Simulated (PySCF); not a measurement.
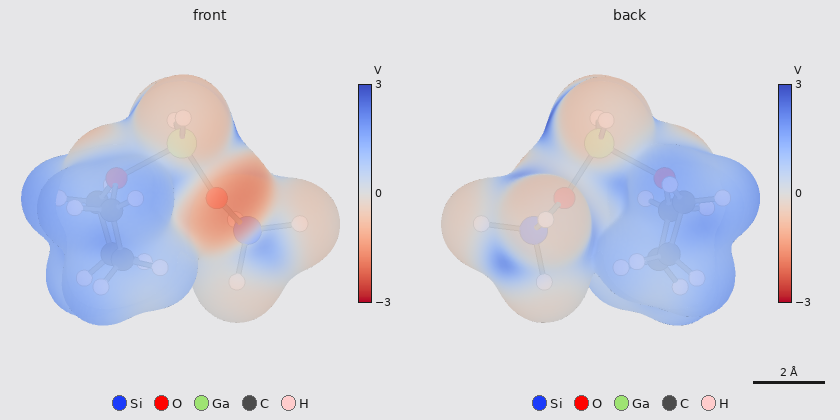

The picture shows: C4H13GaO2Si (SMILES [SiH3][O][GaH2-][O+]1CCCC1). The electrostatic potential painted on the density surface at 0.004 e/bohr³, seen from the front and from behind; the colour scale runs from red (negative) to blue (positive).

Geometry: PBE0-D3(BJ)/def2-SVP.

Computed with PySCF 2.14.0, CAM-B3LYP/def2-SVPD, SCF density, gas phase.

```xyz
21

Si    2.6207   -0.7785   -0.6861
O     1.7694   -0.2710    0.6168
Ga    1.1911    1.2919    1.3753
O    -0.8184    0.9865    0.8581
C    -1.4160   -0.2400    1.2976
C    -1.3036   -1.1850    0.1053
C    -1.1966   -0.2436   -1.1119
C    -1.2200    1.1584   -0.5056
H     1.9521   -1.9792   -1.2914
H     4.0215   -1.1730   -0.3338
H     2.6978    0.2714   -1.7600
H     1.0685    1.1828    2.9328
H     1.4842    2.5688    0.5056
H    -0.8777   -0.5696    2.1953
H    -2.4647   -0.0270    1.5659
H    -2.1683   -1.8605    0.0479
H    -0.3927   -1.7905    0.1955
H    -2.0184   -0.3773   -1.8291
H    -0.2563   -0.4193   -1.6522
H    -0.5290    1.8751   -0.9679
H    -2.2346    1.5912   -0.5057
```

**Describe the electrostatic potential map.**

The most negative region (about −1.7 V, or −39 kcal/mol for a unit charge) lies over O2, the most positive (about +2.2 V, or +51 kcal/mol for a unit charge) over Ga3. O2 is a likely acceptor of a hydrogen bond.

The TDDFT CAM-B3LYP/def2-SVPD run behind this (21 atoms in its input) took 10 min of wall time on one thread of Arm Neoverse V2, with a peak memory of 1.6 GiB. The host was shared, so the time is rough.
